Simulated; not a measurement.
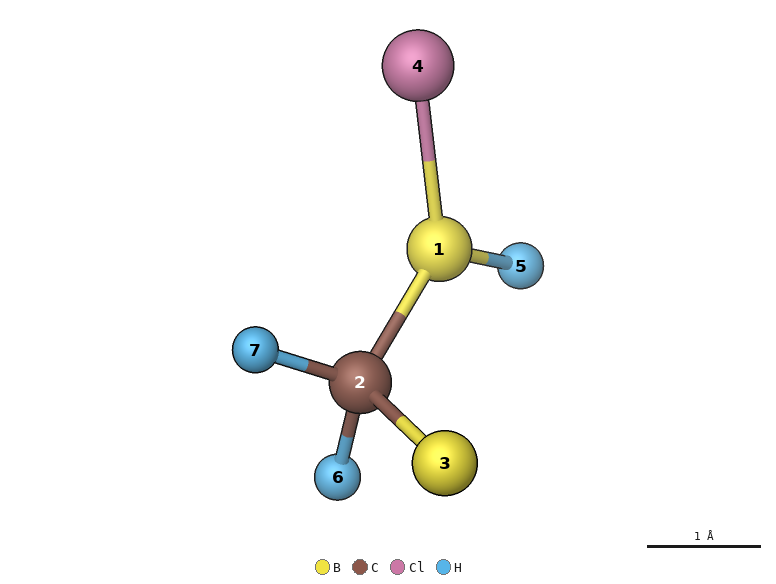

The atoms are numbered. The geometry was computed by an optimisation with PBE0-D4/def2-TZVP. No frequency run is at hand to confirm it as a minimum.

How are the neighbours of atom 2 arranged?

Answer. C2 has 4 neighbours (B1 at 1.55, B3 at 1.54, H6 at 1.10, H7 at 1.10 Å); the arrangement is tetrahedral.

How are the neighbours of atom 1 arranged?

Answer. B1 has 3 neighbours (C2 at 1.55, Cl4 at 1.74, H5 at 1.19 Å); the arrangement is trigonal planar.

What is the dihedral angle Cl4–B1–C2–B3?

Answer. 89° in size, that is about perpendicular.

Time and hardware: the PBE0-D4/def2-TZVP run behind this (7 atoms in its input) took 84 s on 2 threads of Intel Xeon Platinum 8488C. The host was shared, and the program was a development build.
